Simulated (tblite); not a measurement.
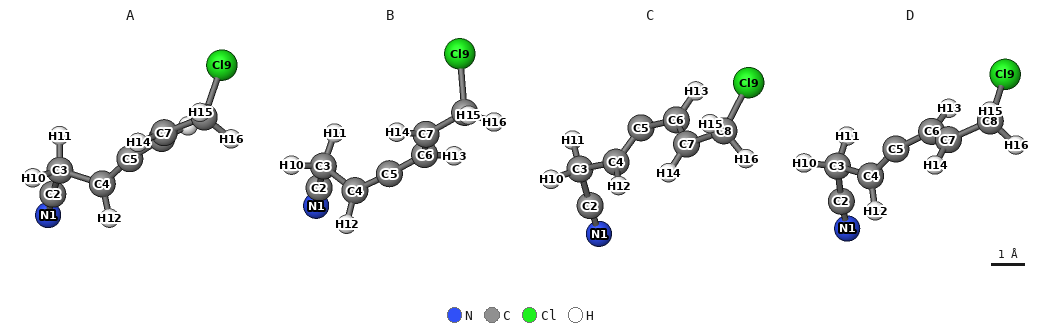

4 geometries from one relaxation of C7H7ClN (multiplicity 2), in shuffled order. A ball-and-stick model, seen from a free direction.

These are results of GFN2-xTB geometry optimisation, gas phase (tblite 0.8.0), not measurements. 

Put them in the order of the run, from the start to the converged end.

Answer. C, D, A, B. They are steps 0, 40, 74, 145, at +130.2 kJ/mol, +62.0 kJ/mol, +12.6 kJ/mol relative to the last. The largest move after the best rigid fit is that of H13, 2.10 Å. Largest moves by element: H 2.10 Å, C 1.55 Å, Cl 1.30 Å, N 1.29 Å. Some distances before and after: C5–C6 1.446 → 1.340 Å, C8–Cl9 1.773 → 1.842 Å, C6–C7 1.316 → 1.386 Å, C2–C3 1.487 → 1.440 Å. Among the angles between lasting bonds that change: C4–C5–C6 120.6° → 177.6°, Cl9–C8–H16 113.8° → 105.0°, C7–C8–H15 105.9° → 113.1°. Groups turn about C7–C8 by about 105°. The energy falls by 130.2 kJ/mol in 145 geometry steps. The run took 0.98 s on 1 thread of Arm Neoverse V2, on a shared host.
